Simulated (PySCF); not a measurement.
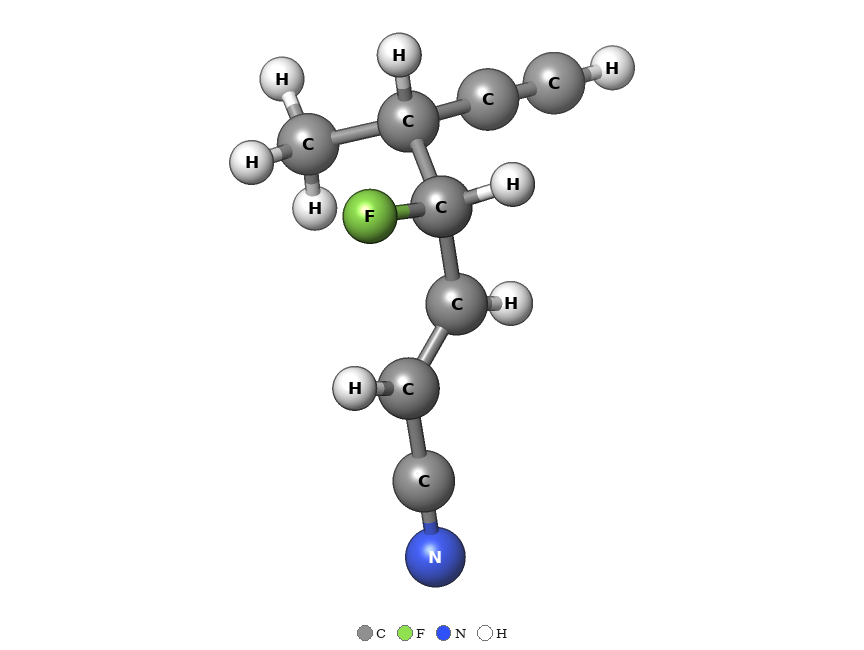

Computed geometry: PBE0-D3(BJ)/def2-SVP optimisation. No frequency run is at hand to confirm it as a minimum. Level of theory: WP04/pcSseg-1, gas phase (PySCF 2.14.0).

**Estimate the HOMO energy (Kohn–Sham orbital).**

−9.23 eV.

**Give the dipole moment at this level.**

4.36 D.

**What is the HOMO–LUMO gap?**

5.42 eV.

Timing: the WP04/pcSseg-1 NMR shielding run behind this (18 atoms in its input) took 34 s of wall time on one thread (processor not recorded).
